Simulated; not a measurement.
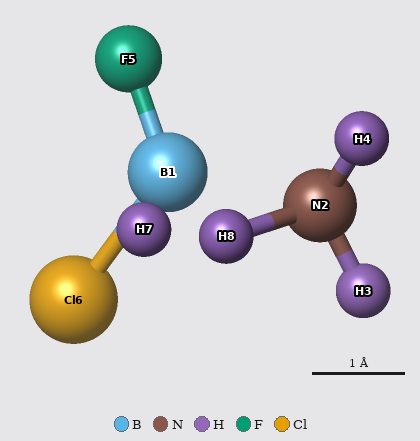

*The structure as given in the input (ball-and-stick view, seen at a tilt; atoms are numbered from 1 in the order of the input).*

Bond lengths as drawn: B–Cl 1.86 Å, B–F 1.32 Å and H–N 1.06 to 1.28 Å.

**Run report: BNH₄ClF, geometry relaxation**

BNH₄ClF, computed with RKS PBE/cc-pVDZ.

The input holds or restrains some coordinates. Forces given for the steps count only the free coordinates. It belongs to a series of runs on one base structure; here: pulled along the bonds that form and break, towards end B. Figures and captions count atoms from 1; the log counts them from 0 in places.

**Input**
```yaml
crystal:
  periodic: [false, false, false]
  atoms:
    - { symbol: B, position_ang: [0.0, 0.0, 0.0] }
    - { symbol: "N", position_ang: [0.0, 0.0, 1.9] }
    - { symbol: H, position_ang: [-0.877, -0.2713, 2.43] }
    - { symbol: H, position_ang: [0.877, 0.2713, 2.43] }
    - { symbol: F, position_ang: [1.1431, 0.0, -0.66] }
    - { symbol: Cl, position_ang: [-1.6108, 0.0, -0.93] }
    - { symbol: H, position_ang: [-0.4335, 1.3459, 0.4698] }
    - { symbol: H, position_ang: [-0.3569, 1.1079, 1.3606] }
basis:
  gaussian: { orbitals: cc-pVDZ }
hamiltonian:
  xc: pbe
relax:
  f_tol: 0.15
  max_steps: 25
  restrain:
    - { distance: [0, 6], at: 1.19, k: 30.0 }
    - { distance: [7, 1], at: 1.06, k: 30.0 }
    - { distance: [0, 1], at: 2.75, k: 30.0 }
    - { distance: [7, 6], at: 1.86, k: 30.0 }
output:
  orbitals: {}
```

Command:
```bash
dft run input.yaml --threads 1 --pin off --max-ram 2048MiB --backend cpu --events-out ev --progress --plain --runs-dir out
```

**Log**
```
The last accepted step is kept in [file] (removed where the run ends without a failure and the disk answers)
Engine: dft, aarch64-unknown-linux-gnu
Functional definition: PBE
  parameter kappa = 0.804
  parameter beta = 0.06672455060314922
  exchange = pbe_x(kappa = kappa, mu = beta*pi^2/3)
  correlation = pbe_c(beta = beta)
984 factors; their error is unknown
mean field evaluation 1: about -17453.7982 eV, gradient 5.6e1 eV
mean field evaluation 2: about -17427.5546 eV, gradient 1.1e2 eV
mean field evaluation 4: about -17460.0367 eV, gradient 8.6e0 eV
mean field evaluation 8: about -17460.1568 eV, gradient 2.1e-1 eV
mean field evaluation 16: about -17460.1005 eV, gradient 2.9e-4 eV
mean field -17460.10052855 eV, -641.6468595430 hartree, gradient 1.2e-5 eV, S^2 0.000000; 0 other end points of the search recorded, 0 dependent functions left out
the calculation of the forces begins
reference -17460.10055987 eV, -641.6468606939 hartree; 21, 21 occupied and 59, 59 virtual orbitals, 984 factors
relax step   1: F+E_penalty+E_count = -17460.10052855 eV  Δ(F+E_penalty+E_count) = +0.000e0 eV  max|allowed force component| = 3.808e0 eV/Å  E_restraint = 26.03969443 eV  max|allowed force component, restraints' pulls added| = 3.230e1 eV/Å  Δτ_max = 0.0000 Å  (28 SCF iters, accepted)
  distance B 0 - H 6 = 1.4900 Å
  distance H 7 - N 1 = 1.2829 Å
  distance B 0 - N 1 = 1.9000 Å
  distance H 7 - H 6 = 0.9252 Å
these checks for a lower state are left out or cut short: starts, cluster_reference, orbital_swaps, neighbouring_geometries, increment
984 factors; their error is unknown
mean field -17460.81513984 eV, -641.6731210237 hartree, gradient 1.7e-5 eV, S^2 0.000000; 0 other end points of the search recorded, 0 dependent functions left out
[... from here on the field's lines of each further geometry are left out, up to the last ...]
relax step   2: F+E_penalty+E_count = -17460.81513984 eV  Δ(F+E_penalty+E_count) = -7.146e-1 eV  max|allowed force component| = 4.767e0 eV/Å  E_restraint = 11.30100300 eV  max|allowed force component, restraints' pulls added| = 1.947e1 eV/Å  Δτ_max = 0.1915 Å  (35 SCF iters, accepted)
relax step   3: F+E_penalty+E_count = -17461.55342767 eV  Δ(F+E_penalty+E_count) = -7.383e-1 eV  max|allowed force component| = 3.670e0 eV/Å  E_restraint = 3.00406781 eV  max|allowed force component, restraints' pulls added| = 9.189e0 eV/Å  Δτ_max = 0.1949 Å  (34 SCF iters, accepted)
relax step   4: F+E_penalty+E_count = -17462.02487866 eV  Δ(F+E_penalty+E_count) = -4.715e-1 eV  max|allowed force component| = 2.641e0 eV/Å  E_restraint = 0.32878818 eV  max|allowed force component, restraints' pulls added| = 3.086e0 eV/Å  Δτ_max = 0.1947 Å  (34 SCF iters, accepted)
relax step   5: F+E_penalty+E_count = -17462.48293121 eV  Δ(F+E_penalty+E_count) = -4.581e-1 eV  max|allowed force component| = 2.941e0 eV/Å  E_restraint = 0.02152474 eV  max|allowed force component, restraints' pulls added| = 2.593e0 eV/Å  Δτ_max = 0.1943 Å  (33 SCF iters, accepted)
relax step   6: F+E_penalty+E_count = -17462.69430923 eV  Δ(F+E_penalty+E_count) = -2.114e-1 eV  max|allowed force component| = 1.422e0 eV/Å  E_restraint = 0.01963301 eV  max|allowed force component, restraints' pulls added| = 9.391e-1 eV/Å  Δτ_max = 0.1947 Å  (33 SCF iters, accepted)
relax step   7: F+E_penalty+E_count = -17462.82457894 eV  Δ(F+E_penalty+E_count) = -1.303e-1 eV  max|allowed force component| = 8.825e-1 eV/Å  E_restraint = 0.02235745 eV  max|allowed force component, restraints' pulls added| = 5.518e-1 eV/Å  Δτ_max = 0.2000 Å  (33 SCF iters, accepted)
relax step   8: F+E_penalty+E_count = -17462.82781668 eV  Δ(F+E_penalty+E_count) = -3.238e-3 eV  max|allowed force component| = 6.654e-1 eV/Å  E_restraint = 0.01160365 eV  max|allowed force component, restraints' pulls added| = 2.224e-1 eV/Å  Δτ_max = 0.1409 Å  (26 SCF iters, accepted)
relax step   9: F+E_penalty+E_count = -17462.78732322 eV  Δ(F+E_penalty+E_count) = +4.049e-2 eV  max|allowed force component| = 7.596e-1 eV/Å  E_restraint = 0.00425512 eV  max|allowed force component, restraints' pulls added| = 7.235e-1 eV/Å  Δτ_max = 0.1674 Å  (26 SCF iters, rejected (line search))
the calculation of the forces begins
reference -17462.82945631 eV, -641.7471457884 hartree; 21, 21 occupied and 59, 59 virtual orbitals, 984 factors
relax step  10: F+E_penalty+E_count = -17462.82942286 eV  Δ(F+E_penalty+E_count) = -1.606e-3 eV  max|allowed force component| = 5.244e-1 eV/Å  E_restraint = 0.00918128 eV  max|allowed force component, restraints' pulls added| = 6.095e-2 eV/Å  Δτ_max = 0.0539 Å  (27 SCF iters, accepted)
  distance B 0 - H 6 = 1.1991 Å
  distance H 7 - N 1 = 1.0448 Å
  distance B 0 - N 1 = 2.7381 Å
  distance H 7 - H 6 = 1.8724 Å
984 factors; their error is unknown
mean field evaluation 96: about -17462.8816 eV, gradient 9.5e-1 eV
```

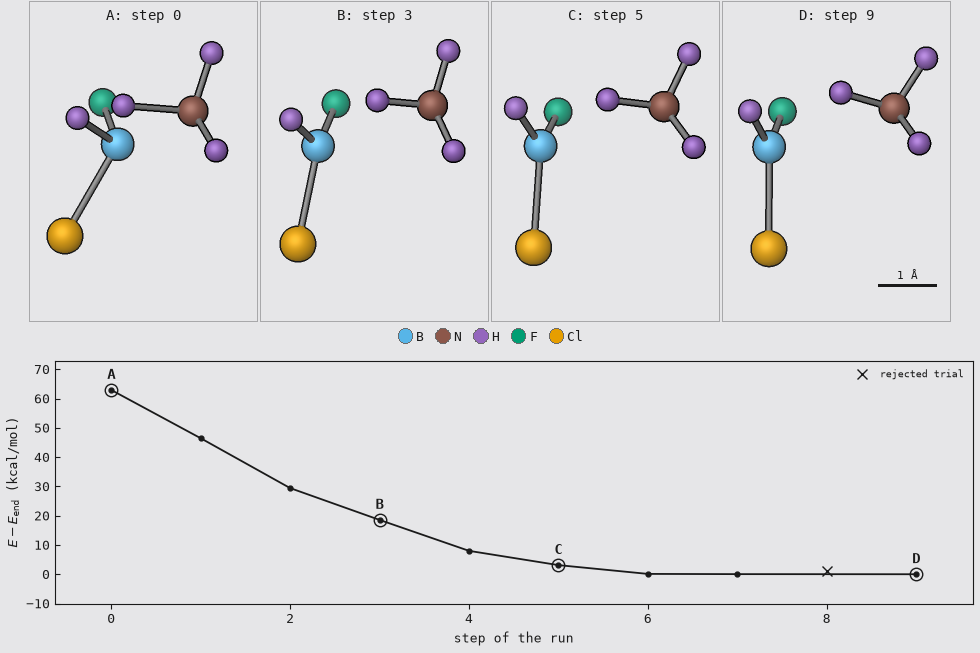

*Frames of the restrained relaxation (ball-and-stick view, seen at a tilt) above the curves, on which the letters mark them (the first geometry is step 0 here and step 1 in the log).*

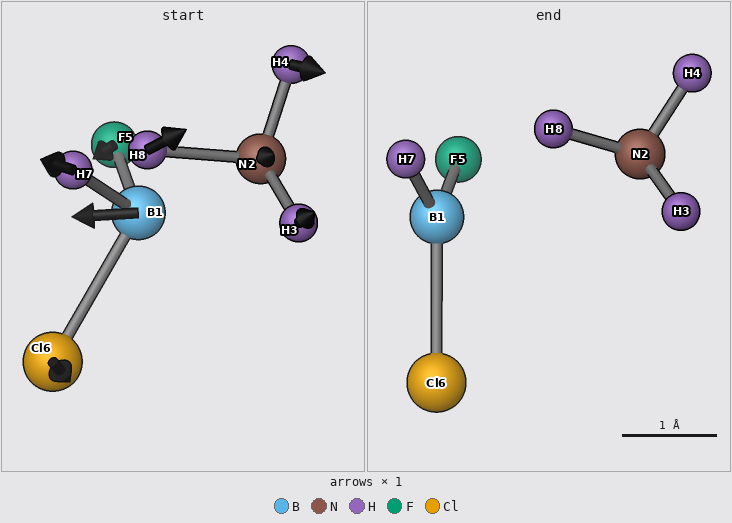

*Before (left) and after (right) the restrained relaxation, at one scale (ball-and-stick view, seen at a tilt). The black arrows give the displacements, at true length.*

The atom that moves furthest after the best rigid fit is B1 (0.73 Å). By element the largest moves are B 0.73 Å, H 0.53 Å, Cl 0.43 Å, F 0.32 Å, N 0.26 Å. Distances before and after: B1–H7 1.490 → 1.199 Å, N2–H8 1.283 → 1.045 Å, B1–Cl6 1.860 → 1.772 Å, N2–H3 1.060 → 1.030 Å. Among the angles that change: Cl6–B1–H7 84.6° → 120.2°, H3–N2–H4 120.0° → 106.1°, F5–B1–H7 114.2° → 120.9°. After 9 geometry steps the energy has fallen by 62.9 kcal/mol. Largest force component: 3.8 eV/Å at the start, 0.52 eV/Å at the end. The line search rejected the trial step at point 8 (counted from 0) and went back. (Atoms are counted from 1 in the order of the input.)

```
mean field -17462.82942286 eV, -641.7471445592 hartree, gradient 2.6e-5 eV, S^2 0.000000; 1 other end points of the search recorded, 0 dependent functions left out
the calculation of the forces begins
reference -17462.82945631 eV, -641.7471457884 hartree; 21, 21 occupied and 59, 59 virtual orbitals, 984 factors
Total energy: -17462.82945631 eV, -641.7471457884 hartree
Atom 0 at    -0.132471     0.458441    -0.549110 Å, force    -0.019406    -0.328221     0.156113 eV/Å
Atom 1 at    -0.049403     0.032712     2.154369 Å, force    -0.072500     0.512035    -0.456354 eV/Å
Atom 2 at    -0.862132    -0.223730     2.732978 Å, force    -0.003989    -0.003583     0.001101 eV/Å
Atom 3 at     0.758696     0.062060     2.792616 Å, force     0.003801    -0.010086    -0.001024 eV/Å
Atom 4 at     1.054019     0.010208    -0.972929 Å, force     0.032022     0.001491     0.002008 eV/Å
Atom 5 at    -1.591891    -0.401668    -1.069411 Å, force     0.014636     0.020273     0.006289 eV/Å
Atom 6 at    -0.222523     1.493356     0.049844 Å, force    -0.022191     0.332490    -0.190813 eV/Å
Atom 7 at    -0.212394     1.022422     1.862043 Å, force     0.067627    -0.524397     0.482680 eV/Å
Dipole moment:    -0.004265     0.253401     0.554172 e Å
```

**Trajectory as extended XYZ (Å, eV, eV/Å), 10 frames, from step=1 to step=10**
```
8
Properties=species:S:1:pos:R:3:forces:R:3 step=1 energy=-17460.10053
B     0.0000    0.0000    0.0000   -2.6374   3.8079   2.0804
N     0.0000    0.0000    1.9000   -0.4672  -0.0874  -0.2355
H    -0.8770   -0.2713    2.4300    1.4791  -0.3290  -0.2603
H     0.8770    0.2713    2.4300   -1.0739  -0.9316  -0.3667
F     1.1431    0.0000   -0.6600    0.8121  -0.8189   0.1180
Cl   -1.6108    0.0000   -0.9300    0.4814  -1.5909   0.2219
H    -0.4335    1.3459    0.4698    0.6710   1.1926  -2.4580
H    -0.3569    1.1079    1.3606    0.7350  -1.2426   0.9002
8
Properties=species:S:1:pos:R:3:forces:R:3 step=2 energy=-17460.81514
B    -0.0311    0.0911   -0.1128   -2.2155   4.7669   1.5827
N    -0.0091    0.0159    2.0250   -1.0139   2.5292  -3.6063
H    -0.8789   -0.2814    2.4530    0.2441  -0.6081   1.1693
H     0.8819    0.2651    2.4506   -0.0298  -0.6106   0.9694
F     1.1577   -0.0088   -0.6709    0.9553  -1.1809  -0.2060
Cl   -1.6254   -0.0183   -0.9454   -0.3958  -2.0169  -0.5417
H    -0.4224    1.3517    0.2788    1.5254  -0.4731  -0.5850
H    -0.3309    1.0385    1.5222    0.9302  -2.4065   1.2175
8
Properties=species:S:1:pos:R:3:forces:R:3 step=3 energy=-17461.55343
B    -0.0646    0.2121   -0.2618   -0.6175   3.3315   1.0671
N    -0.0229    0.0533    2.1240   -0.6381   1.9204  -3.6705
H    -0.8852   -0.2913    2.4825   -0.2577  -0.9641   1.6661
H     0.8902    0.2601    2.4765    0.5512  -0.6655   1.4734
F     1.1741   -0.0318   -0.6811    0.1660  -1.0756  -0.2287
Cl   -1.6474   -0.0562   -0.9677   -0.8982  -2.0517  -0.9873
H    -0.3904    1.3386    0.1383    1.3968   0.2131   0.1787
H    -0.3119    0.9691    1.6897    0.2975  -0.7082   0.5012
8
Properties=species:S:1:pos:R:3:forces:R:3 step=4 energy=-17462.02488
B    -0.0844    0.3315   -0.4143    0.3137   1.0503   0.7186
N    -0.0314    0.0710    2.1956   -0.4863   1.2838  -2.6407
H    -0.8917   -0.3294    2.5397    0.4369  -0.7077   1.2864
H     0.9114    0.2329    2.5260   -0.0575  -0.8067   1.1756
F     1.1742   -0.0761   -0.6933   -0.9175  -0.4150  -0.2149
Cl   -1.6746   -0.1372   -1.0033   -0.1958  -1.3789  -0.6688
H    -0.3409    1.3921    0.0546    0.8776   0.8748   0.2448
H    -0.3207    0.9691    1.7955    0.0288   0.0994   0.0991
8
Properties=species:S:1:pos:R:3:forces:R:3 step=5 energy=-17462.48293
B    -0.0979    0.4620   -0.5139   -0.0064  -0.5445   0.9781
N    -0.0524    0.0668    2.1944   -0.7893   2.2510  -2.9407
H    -0.8529   -0.3692    2.6090   -0.0597  -0.5728   1.0792
H     0.8766    0.1567    2.5612    0.3489  -0.4016   1.0204
F     1.1136   -0.1260   -0.7048   -1.0356   0.4079  -0.2875
Cl   -1.6622   -0.3001   -0.9927    0.7760   0.0454  -0.1209
H    -0.2288    1.5476    0.0233    0.3431   0.0725  -0.5520
H    -0.3541    1.0159    1.8238    0.4230  -1.2580   0.8235
8
Properties=species:S:1:pos:R:3:forces:R:3 step=6 energy=-17462.69431
B    -0.1377    0.4531   -0.4843    0.9609  -0.7541  -0.4750
N    -0.0670    0.0818    2.2252   -0.2087   0.5794  -1.4217
H    -0.8532   -0.3512    2.7316    0.5735   0.2885   0.1665
H     0.8550    0.1332    2.6813   -0.5868  -0.1012   0.2237
F     1.0587   -0.0831   -0.8866   -0.8927   0.4502   0.4543
Cl   -1.6067   -0.3341   -1.0920    0.0133   0.0404   0.1726
H    -0.1786    1.5462    0.0107   -0.0143   0.2199  -0.0236
H    -0.3286    1.0078    1.8144    0.1547  -0.7230   0.9033
8
Properties=species:S:1:pos:R:3:forces:R:3 step=7 energy=-17462.82458
B    -0.1256    0.4458   -0.5476    0.1569  -0.2926   0.0865
N    -0.0900    0.0457    2.1546   -0.3703   0.4678  -0.8825
H    -0.8607   -0.1615    2.7947   -0.1994  -0.1407   0.1800
H     0.7638   -0.0021    2.7004    0.5518  -0.0575   0.3927
F     1.0824    0.0317   -0.9820   -0.3648   0.1024   0.1784
Cl   -1.5720   -0.4237   -1.0960    0.1117   0.0158   0.0033
H    -0.2503    1.4709    0.0713    0.0526   0.2331  -0.2898
H    -0.2056    1.0470    1.9049    0.0615  -0.3282   0.3313
8
Properties=species:S:1:pos:R:3:forces:R:3 step=8 energy=-17462.82782
B    -0.1225    0.4536   -0.5544    0.1559  -0.2267   0.2632
N    -0.0474    0.0519    2.1515   -0.1417   0.4338  -0.6654
H    -0.8647   -0.2556    2.6899   -0.1393  -0.0386   0.0850
H     0.7370    0.0766    2.8079    0.2224   0.0111   0.1773
F     1.0491    0.0102   -1.0266    0.0061   0.0003   0.0041
Cl   -1.5932   -0.4044   -1.0179   -0.1293  -0.0540  -0.0554
H    -0.1835    1.4795    0.0646   -0.0326   0.3384  -0.2533
H    -0.2329    1.0420    1.8853    0.0586  -0.4643   0.4445
8
Properties=species:S:1:pos:R:3:forces:R:3 step=9 energy=-17462.78732 accepted=F
B    -0.1198    0.4477   -0.5525   -0.0411  -0.0239   0.2162
N     0.0100    0.0553    2.1603   -0.2008   0.4764   0.3164
H    -0.8644   -0.3511    2.5794    0.7195   0.3604  -0.1859
H     0.7086    0.1706    2.9435   -0.7235  -0.1410  -0.6701
F     1.0142   -0.0097   -1.0760    0.2774  -0.1616  -0.1005
Cl   -1.6284   -0.3728   -0.9737   -0.0974  -0.0444   0.0310
H    -0.1277    1.4828    0.0549   -0.0853   0.2937  -0.1897
H    -0.2506    1.0309    1.8645    0.1511  -0.7596   0.5825
8
Properties=species:S:1:pos:R:3:forces:R:3 step=10 energy=-17462.82942
B    -0.1325    0.4584   -0.5491   -0.0194  -0.3282   0.1561
N    -0.0494    0.0327    2.1544   -0.0725   0.5120  -0.4564
H    -0.8621   -0.2237    2.7330   -0.0040  -0.0036   0.0011
H     0.7587    0.0621    2.7926    0.0038  -0.0101  -0.0010
F     1.0540    0.0102   -0.9729    0.0320   0.0015   0.0020
Cl   -1.5919   -0.4017   -1.0694    0.0146   0.0203   0.0063
H    -0.2225    1.4934    0.0498   -0.0222   0.3325  -0.1908
H    -0.2124    1.0224    1.8620    0.0676  -0.5244   0.4827
```

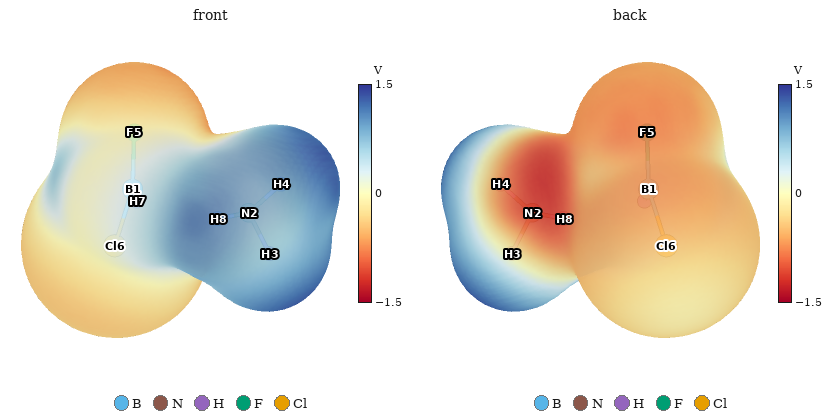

*The molecular electrostatic potential painted on the density surface at 0.001 e/bohr³, seen at a tilt and from behind; the colour scale runs from red (negative) to blue (positive).*

A positive charge is drawn to the negative regions and a negative charge to the positive ones.

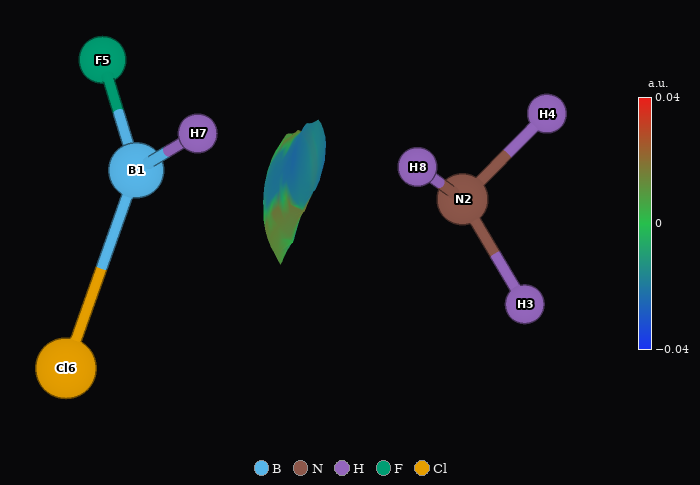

*Non-covalent interaction (NCI) plot: the surface where the reduced density gradient is 0.5, for densities under 0.05 a.u., coloured by sign(λ₂)ρ; seen at a tilt.*

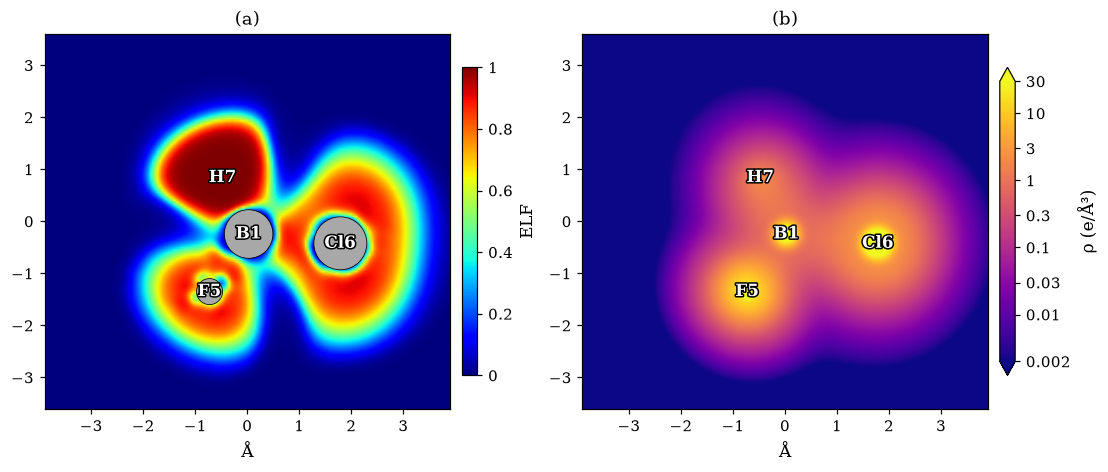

*(a) ELF; (b) electron density on the plane of atoms F5, B1 and Cl6. Grey discs, where drawn, cover atomic cores.*

The section cuts through B, F, Cl and H sites. B–F (1.34 Å): ρ is about 2 e/Å³ halfway; the ELF peaks at about 0.85 between the atoms (a shared but strongly polarised pair). B–Cl (1.77 Å): ρ is about 1.3 e/Å³ halfway; the ELF peaks at about 0.90 between the atoms (a shared but strongly polarised pair). B–H (1.20 Å): ρ is about 1.2 e/Å³ halfway; the ELF climbs to about 1 towards the hydrogen, as it does in any bond to H; a covalent bond by its length.

**Summary**

- outcome: converged under the restraints of the input
- total energy: −17462.8295 eV
- mean-field energy: −17462.8295 eV
- largest force (length of the vector) at the end, held atoms and coordinates included: 0.716 eV/Å
- hardware: 1 thread of Arm Neoverse V1, 24 GiB of memory available, shared host
- wall time: 28 s
- peak memory: 0.14 GiB
